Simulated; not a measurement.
# BH7O2Si: reaction (ligand exchange), part 4 of 4

Aim: the minimum-energy path and barrier of the reaction (ligand exchange). The ends are relaxed first, then joined by a nudged elastic band. Meant to form: B1–Si7, H11–H2; to break: B1–H2, H11–Si7. The start is a guess near the saddle point, from which both ends are pulled out.

RKS CAM-B3LYP/def2-SVP. Earlier steps stand in the parts before.

### 11 Images and barrier

The run ended unconverged after 60 band iterations. The table shows its last band, which is no minimum-energy path. Images 0 and 8 are the ends. Energies count from image 0; the path length is the program's own measure over all atoms.

| image | path (Å) | energy (eV) | B1–Si7 (Å) | H11–H2 (Å) | B1–H2 (Å) | H11–Si7 (Å) | band force (eV/Å) |
| --- | --- | --- | --- | --- | --- | --- | --- |
| 0 | 0.000 | 0.0000 | 4.26 | 4.67 | 1.21 | 1.49 | - |
| 1 | 1.679 | 0.0117 | 3.89 | 4.02 | 1.21 | 1.49 | 0.007 |
| 2 | 3.355 | 0.1586 | 3.18 | 2.46 | 1.21 | 1.49 | 0.051 |
| 3* | 5.030 | 1.4534 | 2.51 | 1.85 | 1.21 | 1.63 | 2.450 |
| 4 | 8.272 | 0.6721 | 2.05 | 0.76 | 3.10 | 4.33 | 0.086 |
| 5 | 11.517 | 0.5587 | 2.04 | 0.76 | 3.58 | 6.01 | 0.069 |
| 6 | 14.759 | 0.7113 | 2.03 | 0.76 | 4.31 | 5.37 | 0.249 |
| 7 | 18.116 | 0.7046 | 2.03 | 0.76 | 3.29 | 5.19 | 0.021 |
| 8 | 21.473 | 0.6901 | 2.03 | 0.76 | 3.69 | 5.06 | - |

The star marks the climbing image.

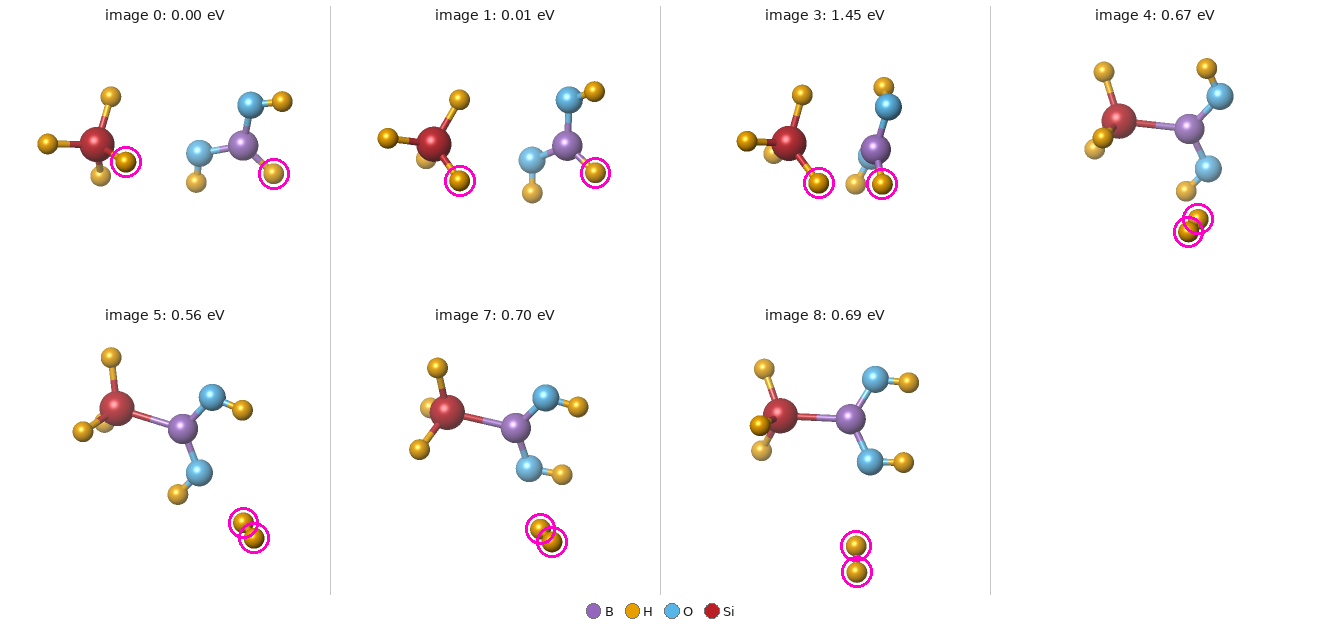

The images of the last band, seen from a chosen angle. Ringed: H11, H2. Sticks join atoms closer than a bonding distance in each image.

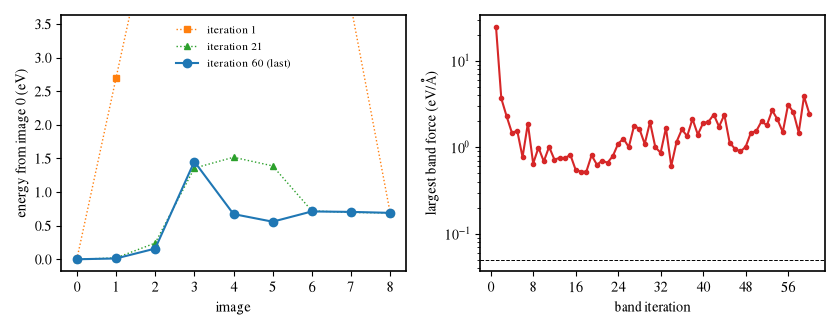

Left: energy of each image for early iterations and the last one (lines only join the points; early values far above the last band run off the scale). Right: the largest band force by iteration, with the threshold dashed.

The top of the band by iteration:

| iteration | highest image above image 0 (eV) | largest band force (eV/Å) |
| --- | --- | --- |
| 1 | 7.3969 | 24.852 |
| 6 | 2.4825 | 0.770 |
| 11 | 1.9316 | 1.013 |
| 16 | 1.6752 | 0.549 |
| 21 | 1.5171 | 0.700 |
| 26 | 1.5449 | 1.005 |
| 31 | 1.1567 | 1.004 |
| 36 | 1.2487 | 1.610 |
| 41 | 1.0545 | 1.972 |
| 46 | 0.7509 | 0.960 |
| 51 | 1.1789 | 1.998 |
| 56 | 0.7089 | 3.109 |
| 60 | 1.4534 | 2.450 |

The band as a trajectory file:

```xyz
11
image=0 dE=0.0000
B     0.061   -0.997   -0.452
H    -0.496   -2.066   -0.310
O     1.342   -0.910   -0.870
H     1.750   -1.764   -1.035
O    -0.586    0.166   -0.193
H    -1.496    0.043    0.095
Si   -0.051    2.890    1.292
H     0.098    4.169    2.046
H     0.647    3.016   -0.011
H    -1.505    2.649    1.085
H     0.535    1.795    2.106
11
image=1 dE=0.0117
B     0.062   -0.844   -0.369
H    -0.031   -1.921    0.184
O     1.153   -0.502   -1.086
H     1.832   -1.183   -1.101
O    -0.931    0.076   -0.286
H    -1.685   -0.218    0.235
Si   -0.021    2.708    1.221
H     0.403    3.918    1.983
H     0.977    2.424    0.161
H    -1.362    2.963    0.635
H    -0.097    1.568    2.176
11
image=2 dE=0.1586
B     0.027   -0.541   -0.215
H     0.136   -1.143    0.833
O     1.056   -0.303   -1.057
H     1.915   -0.604   -0.768
O    -1.162   -0.025   -0.611
H    -1.883   -0.164    0.008
Si    0.037    2.359    1.102
H     0.532    3.411    2.026
H     0.990    2.204   -0.024
H    -1.311    2.714    0.592
H    -0.035    1.082    1.867
11
image=3 dE=1.4534
B     0.200   -0.352    0.179
H     0.031   -0.945    1.223
O     1.386   -0.347   -0.476
H     1.184    0.062   -1.326
O    -0.922   -0.117   -0.543
H    -1.705    0.072   -0.021
Si   -0.009    2.054    0.878
H     0.489    3.096    1.795
H     1.028    2.141   -0.131
H    -1.282    2.553    0.290
H    -0.099    0.773    1.885
11
image=4 dE=0.6721
B     0.106    0.365   -0.458
H    -0.395   -0.948    2.311
O     1.146   -0.211   -1.107
H     1.898    0.362   -1.279
O    -0.940   -0.461   -0.183
H    -1.684   -0.033    0.251
Si    0.102    2.318    0.155
H     0.690    2.420    1.524
H     0.896    3.210   -0.742
H    -1.291    2.853    0.229
H    -0.227   -0.885    3.052
11
image=5 dE=0.5587
B     0.220    0.778   -0.142
H    -0.240   -1.950    2.125
O     1.322    0.213   -0.681
H     1.327   -0.751   -0.590
O    -0.695   -0.058    0.433
H    -1.477    0.369    0.797
Si    0.035    2.810   -0.214
H     0.122    3.393    1.160
H     1.091    3.435   -1.056
H    -1.300    3.205   -0.759
H    -0.105   -2.454    2.682
11
image=6 dE=0.7113
B    -0.176    0.895   -0.112
H     0.695   -2.538    2.339
O     0.812    0.133    0.430
H     0.676   -0.824    0.417
O    -1.324    0.391   -0.638
H    -1.434   -0.567   -0.585
Si    0.036    2.918   -0.124
H    -0.576    3.515    1.101
H     1.472    3.323   -0.152
H    -0.645    3.523   -1.305
H     0.763   -1.779    2.382
11
image=7 dE=0.7046
B     0.171    0.722   -0.258
H    -0.713   -1.077    2.355
O     1.290    0.118   -0.736
H     1.230   -0.838   -0.869
O    -0.983    0.051    0.014
H    -0.976   -0.897   -0.174
Si    0.196    2.727    0.070
H    -0.148    3.038    1.489
H     1.534    3.316   -0.223
H    -0.810    3.414   -0.793
H    -0.492   -1.585    2.880
11
image=8 dE=0.6901
B     0.517    0.647   -0.329
H    -1.635   -0.752    2.321
O     1.340    0.359   -1.372
H     1.443   -0.579   -1.579
O    -0.140   -0.304    0.392
H     0.011   -1.221    0.125
Si    0.260    2.587    0.213
H     0.974    2.867    1.494
H     0.789    3.522   -0.821
H    -1.184    2.895    0.429
H    -2.075   -1.030    2.881
```

### 12 The band again, with other settings

crystal.atoms is end A as relaxed above, and neb.final_atoms is end B, turned to lie on A. With 7 inner images the band has 9 in all. The start path is listed, through a guess of the saddle.

Input file input.yaml:

```yaml
crystal:
  periodic: [false, false, false]
  atoms:
    - { symbol: B, position_ang: [0.061222, -0.997433, -0.451748] }
    - { symbol: H, position_ang: [-0.496155, -2.066299, -0.310101] }
    - { symbol: O, position_ang: [1.341827, -0.909511, -0.870083] }
    - { symbol: H, position_ang: [1.750369, -1.76436, -1.034582] }
    - { symbol: O, position_ang: [-0.585569, 0.165743, -0.192701] }
    - { symbol: H, position_ang: [-1.495555, 0.043401, 0.094556] }
    - { symbol: Si, position_ang: [-0.050714, 2.889933, 1.292031] }
    - { symbol: H, position_ang: [0.097724, 4.168673, 2.045797] }
    - { symbol: H, position_ang: [0.64666, 3.01605, -0.010784] }
    - { symbol: H, position_ang: [-1.504938, 2.648907, 1.084966] }
    - { symbol: H, position_ang: [0.53533, 1.794596, 2.106047] }
basis:
  gaussian: { orbitals: def2-SVP }
hamiltonian:
  xc: cam_b3lyp
neb:
  order_check: false
  images: 7
  f_tol: 0.05
  max_iterations: 6
  final_atoms:
    - { symbol: B, position_ang: [0.51744873, 0.64718054, -0.32938132] }
    - { symbol: H, position_ang: [-1.63504153, -0.75187239, 2.32067619] }
    - { symbol: O, position_ang: [1.34034668, 0.35913548, -1.37156176] }
    - { symbol: H, position_ang: [1.44289996, -0.57915328, -1.57948895] }
    - { symbol: O, position_ang: [-0.1396383, -0.30432095, 0.39236994] }
    - { symbol: H, position_ang: [0.01101148, -1.22107008, 0.12525383] }
    - { symbol: Si, position_ang: [0.25952446, 2.58714824, 0.21274622] }
    - { symbol: H, position_ang: [0.97406762, 2.86673258, 1.49408049] }
    - { symbol: H, position_ang: [0.78889101, 3.52157289, -0.82117525] }
    - { symbol: H, position_ang: [-1.18436616, 2.89455152, 0.42910378] }
    - { symbol: H, position_ang: [-2.07494297, -1.03020457, 2.88077483] }
  initial_path:
    images:
      - { positions_ang: [[0.061222, -0.997433, -0.451748], [-0.496155, -2.066299, -0.310101], [1.341827, -0.909511, -0.870083], [1.750369, -1.76436, -1.034582], [-0.585569, 0.165743, -0.192701], [-1.495555, 0.043401, 0.094556], [-0.050714, 2.889933, 1.292031], [0.097724, 4.168673, 2.045797], [0.64666, 3.01605, -0.010784], [-1.504938, 2.648907, 1.084966], [0.53533, 1.794596, 2.106047]] }
      - { positions_ang: [[0.04938988, -0.75061232, -0.33268257], [-0.36100335, -1.54088544, 0.15830873], [1.31146372, -0.68234599, -0.82885313], [1.69802625, -1.56057618, -0.98555814], [-0.74431809, 0.10902882, -0.30825465], [-1.54778391, -0.19584981, -0.03195025], [-0.01932835, 2.70358001, 1.13640946], [0.24239375, 3.68631241, 2.03346027], [0.70273428, 2.99091256, -0.07834717], [-1.44947514, 2.65646652, 0.99177932], [0.41810196, 1.57366942, 1.99908613]] }
      - { positions_ang: [[0.03755776, -0.50379164, -0.21361713], [-0.22585169, -1.01547187, 0.62671846], [1.28110044, -0.45518099, -0.78762325], [1.64568349, -1.35679237, -0.93653428], [-0.90306718, 0.05231464, -0.42380829], [-1.60001282, -0.43510063, -0.15845651], [0.01205729, 2.51722702, 0.98078793], [0.38706351, 3.20395182, 2.02112353], [0.75880856, 2.96577513, -0.14591035], [-1.39401229, 2.66402605, 0.89859264], [0.30087392, 1.35274284, 1.89212525]] }
      - { positions_ang: [[0.02572564, -0.25697096, -0.0945517], [-0.09070004, -0.49005831, 1.09512819], [1.25073716, -0.22801598, -0.74639338], [1.59334074, -1.15300855, -0.88751042], [-1.06181627, -0.00439954, -0.53936194], [-1.65224172, -0.67435144, -0.28496276], [0.04344294, 2.33087404, 0.82516639], [0.53173326, 2.72159123, 2.0087868], [0.81488284, 2.94063769, -0.21347352], [-1.33854943, 2.67158557, 0.80540595], [0.18364589, 1.13181626, 1.78516438]] }
      - { positions_ang: [[0.01389352, -0.01015027, 0.02451374], [0.04445162, 0.03535525, 1.56353792], [1.22037388, -0.00085097, -0.7051635], [1.54099799, -0.94922474, -0.83848656], [-1.22056537, -0.06111373, -0.65491559], [-1.70447063, -0.91360225, -0.41146901], [0.07482859, 2.14452105, 0.66954485], [0.67640301, 2.23923063, 1.99645007], [0.87095712, 2.91550026, -0.28103669], [-1.28308657, 2.67914509, 0.71221927], [0.06641785, 0.91088968, 1.6782035]] }
      - { positions_ang: [[0.13978232, 0.15418243, -0.06396003], [-0.37542167, -0.16145166, 1.75282249], [1.25036708, 0.08914564, -0.87176307], [1.51647348, -0.85670687, -1.02373716], [-0.9503336, -0.12191553, -0.3930942], [-1.2756001, -0.99046921, -0.2772883], [0.12100256, 2.25517785, 0.55534519], [0.75081916, 2.39610612, 1.87085767], [0.85044059, 3.06701841, -0.41607133], [-1.25840647, 2.7329967, 0.6414404], [-0.46892236, 0.42561612, 1.97884633]] }
      - { positions_ang: [[0.26567112, 0.31851513, -0.15243379], [-0.79529495, -0.35825857, 1.94210706], [1.28036028, 0.17914225, -1.03836263], [1.49194897, -0.76418901, -1.20898776], [-0.68010183, -0.18271734, -0.13127282], [-0.84672957, -1.06733617, -0.14310759], [0.16717653, 2.36583464, 0.44114554], [0.82523532, 2.55298161, 1.74526528], [0.82992406, 3.21853657, -0.55110597], [-1.23372636, 2.78684831, 0.57066153], [-1.00426256, -0.05965744, 2.27948917]] }
      - { positions_ang: [[0.39155993, 0.48284783, -0.24090755], [-1.21516824, -0.55506548, 2.13139162], [1.31035348, 0.26913887, -1.20496219], [1.46742446, -0.67167114, -1.39423836], [-0.40987006, -0.24351914, 0.13054856], [-0.41785905, -1.14420312, -0.00892688], [0.21335049, 2.47649144, 0.32694588], [0.89965147, 2.7098571, 1.61967289], [0.80940754, 3.37005473, -0.68614061], [-1.20904626, 2.84069991, 0.49988265], [-1.53960277, -0.544931, 2.580132]] }
      - { positions_ang: [[0.51744873, 0.64718054, -0.32938132], [-1.63504153, -0.75187239, 2.32067619], [1.34034668, 0.35913548, -1.37156176], [1.44289996, -0.57915328, -1.57948895], [-0.1396383, -0.30432095, 0.39236994], [0.01101148, -1.22107008, 0.12525383], [0.25952446, 2.58714824, 0.21274622], [0.97406762, 2.86673258, 1.49408049], [0.78889101, 3.52157289, -0.82117525], [-1.18436616, 2.89455152, 0.42910378], [-2.07494297, -1.03020457, 2.88077483]] }
```

Launch:

```bash
$ dft run input.yaml --threads 4 --pin off --max-ram 5120MiB --backend cpu --events-out ev --progress --plain --runs-dir out
```

Log:

```text
Warning: RAYON_NUM_THREADS=4 ignored (pool sized by the plan → 4); use --threads N
Engine: dft, aarch64-unknown-linux-gnu
Functional definition: CAM-B3LYP
  parameter alpha = 0.19
  parameter beta = 0.46
  parameter omega = 0.33/bohr
  parameter ac = 0.81
  exchange = (1 - alpha - beta)*b88_x + beta*b88_x_sr(omega) + alpha*exact_x + beta*exact_x_lr(omega)
  correlation = (1 - ac)*vwn5_c + ac*lyp_c
1009 factors; integrals over basis functions are off by at most 3.4e-4 eV
343 factors; integrals over basis functions are off by at most 1.2e-6 eV
mean field evaluation 1: about -12750.9011 eV, gradient 5.6e1 eV
mean field evaluation 2: about -12748.3813 eV, gradient 7.0e1 eV
mean field evaluation 4: about -12756.3777 eV, gradient 9.3e-1 eV
mean field evaluation 8: about -12756.4062 eV, gradient 2.4e-2 eV
mean field -12756.40617980 eV, -468.7892805050 hartree, gradient 1.7e-5 eV, S^2 0.000000; 0 other end points of the search recorded, 0 dependent functions left out
[... 5 lines left out ...]
mean field -12755.71610734 eV, -468.7639208098 hartree, gradient 2.3e-5 eV, S^2 0.000000; 0 other end points of the search recorded, 0 dependent functions left out
[... 2 lines left out ...]
NEB end point (image 0): max|allowed force component| = 1.535e-2 eV/Å (the criterion of neb.relax_end_points is 1.000e-2)
NEB end point (image 8): max|allowed force component| = 1.626e-2 eV/Å (the criterion of neb.relax_end_points is 1.000e-2)
[... 3 lines left out ...]
mean field -12753.71321362 eV, -468.6903158231 hartree, gradient 7.1e-5 eV, S^2 0.000000; 0 other end points of the search recorded, 0 dependent functions left out
[... 4 lines left out ...]
mean field -12751.03762357 eV, -468.5919897024 hartree, gradient 5.6e-5 eV, S^2 0.000000; 0 other end points of the search recorded, 0 dependent functions left out
[... 5 lines left out ...]
mean field -12752.30052859 eV, -468.6384006059 hartree, gradient 3.7e-5 eV, S^2 0.000000; 0 other end points of the search recorded, 0 dependent functions left out
[... 4 lines left out ...]
mean field -12750.55440567 eV, -468.5742317722 hartree, gradient 4.1e-5 eV, S^2 0.000000; 0 other end points of the search recorded, 0 dependent functions left out
[... 5 lines left out ...]
mean field -12751.66713423 eV, -468.6151237927 hartree, gradient 4.3e-5 eV, S^2 0.000000; 0 other end points of the search recorded, 0 dependent functions left out
[... 4 lines left out ...]
mean field -12749.00923386 eV, -468.5174477556 hartree, gradient 4.8e-5 eV, S^2 0.000000; 0 other end points of the search recorded, 0 dependent functions left out
[... 3 lines left out ...]
[...]
NEB iter   1: max|band force component| = 2.485e1 eV/Å  barrier→ = 7.3969 eV  barrier← = 6.7069 eV  Δτ_max = 0.2000 Å  (226 SCF iters)
NEB iter   2: max|band force component| = 3.669e0 eV/Å  barrier→ = 3.8095 eV  barrier← = 3.1194 eV  Δτ_max = 0.2000 Å  (230 SCF iters)
[... from here on, the SCF cycles and remarks between the steps are left out, and one step in 2 is shown ...]
NEB iter   4: max|band force component| = 1.469e0 eV/Å  barrier→ = 2.7959 eV  barrier← = 2.1058 eV  Δτ_max = 0.1991 Å  (218 SCF iters)
NEB iter   6: max|band force component| = 7.699e-1 eV/Å  barrier→ = 2.4825 eV  barrier← = 1.7924 eV  Δτ_max = 0.1965 Å  (202 SCF iters)
[...]
this run last wrote the band of iteration 6 to <dir>
Error: NEB band did not converge after 6 iterations: max|band force component| = 7.70e-1 eV/Å (threshold 5.0e-2); raise `neb.max_iterations` in a new run, which can start from the last band evaluated (`neb.initial_path`, with `crystal.atoms` and `neb.final_atoms` set to its first and last images), add images, or start from endpoints closer to local minima. Where this run's directory can be resumed (`checkpoint.write`), a resume goes on for up to `neb.max_iterations` more; to start a new run from the last band, take its images' positions from the `neb_iteration` event of iteration 6 (`data.images[].positions_ang`), in the event stream of the run that computed that iteration (not this run's, if it was resumed behind it). With `checkpoint.write`, `steps/00-neb/state/checkpoint.json` in the run directory holds the last saved band, under `neb.evaluated.images[].positions_ang` (a band under a hybrid functional on support functions is neither saved nor resumed: `neb.initial_path` says where its path is): check the last entry of `neb.iterations` there, which is earlier than 6 if that iteration was not saved or its write failed. If the band's step has no `state` directory and holds `state.next`, a write was cut short, and the file is under `state.next` instead (behind a loss of power it can be under `state.prev`)
this run wrote the band of iteration 6 to <dir> as well, whether or not its events were kept: a new run's `neb.initial_path` can list its `images[].positions_ang`
a run's events are kept only if it was started with --events-out <file>, and are in that file
```

Wall time 52 s (4 threads of Arm Neoverse V1, shared host); peak memory 0.25 GiB.

### 13 Images and barrier

The run ended unconverged after 6 band iterations. The table shows its last band, which is no minimum-energy path. Images 0 and 8 are the ends. Energies count from image 0; the path length is the program's own measure over all atoms.

| image | path (Å) | energy (eV) | B1–Si7 (Å) | H11–H2 (Å) | B1–H2 (Å) | H11–Si7 (Å) | band force (eV/Å) |
| --- | --- | --- | --- | --- | --- | --- | --- |
| 0 | 0.000 | 0.0000 | 4.26 | 4.67 | 1.21 | 1.49 | - |
| 1 | 1.338 | 0.0258 | 3.83 | 3.60 | 1.21 | 1.49 | 0.139 |
| 2 | 2.676 | 0.1163 | 3.53 | 2.63 | 1.22 | 1.48 | 0.396 |
| 3 | 4.013 | 0.8538 | 3.01 | 1.93 | 1.22 | 1.49 | 0.265 |
| 4 | 5.351 | 2.4825 | 2.16 | 0.89 | 1.53 | 2.01 | 0.770 |
| 5 | 6.684 | 0.8848 | 2.03 | 0.76 | 2.57 | 2.87 | 0.450 |
| 6 | 8.016 | 0.8031 | 2.02 | 0.76 | 2.90 | 3.56 | 0.656 |
| 7 | 9.348 | 0.7195 | 2.03 | 0.75 | 3.41 | 4.51 | 0.731 |
| 8 | 10.679 | 0.6901 | 2.03 | 0.76 | 3.69 | 5.06 | - |

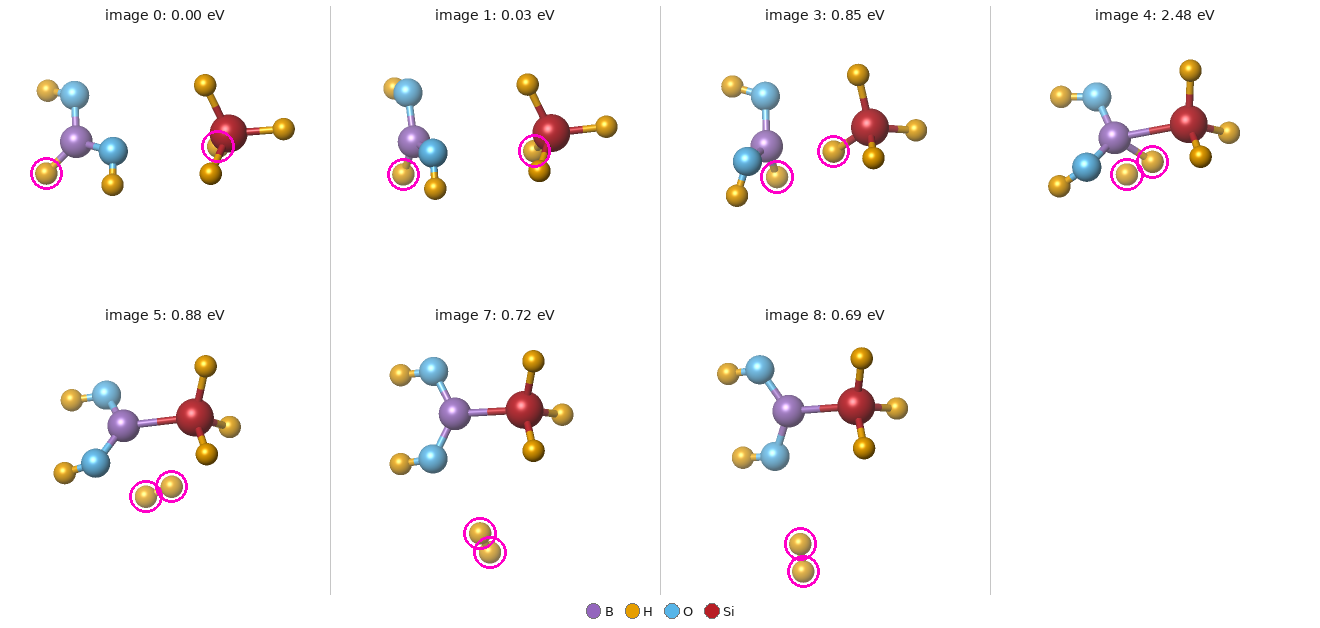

Snapshots along the band, viewed from a chosen angle. Ringed: H11, H2. Sticks join atoms closer than a bonding distance in each image.

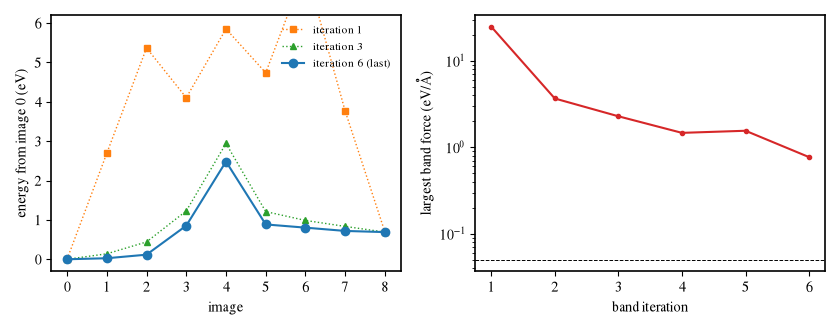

Left: energy of each image for early iterations and the last one (lines only join the points; early values far above the last band run off the scale). Right: the largest band force by iteration, with the threshold dashed.

### 14 Outcome

This closing draws on all 4 parts.

| quantity | value |
| --- | --- |
| end A | 19 moves, 0.291 eV lower |
| end B | 29 moves, 0.227 eV lower |
| first band: band | not converged after 60 iterations |
| first band: highest image of the last band | 1.45 eV above image 0 (no barrier of the system) |
| second band | not converged, 6 iterations, 7 inner images, none climbing |
| time, first and second band | 8.1 min and 52 s |

In words: In the first band: the band did not converge, so no barrier can be quoted. Its largest force still stood at 2.45 eV/Å, against a threshold of 0.05. By distance, end A alone has B1–H2, Si7–H11 and end B alone has B1–Si7, H2–H11. As for the second band: the cap on iterations is too low for the band to settle.
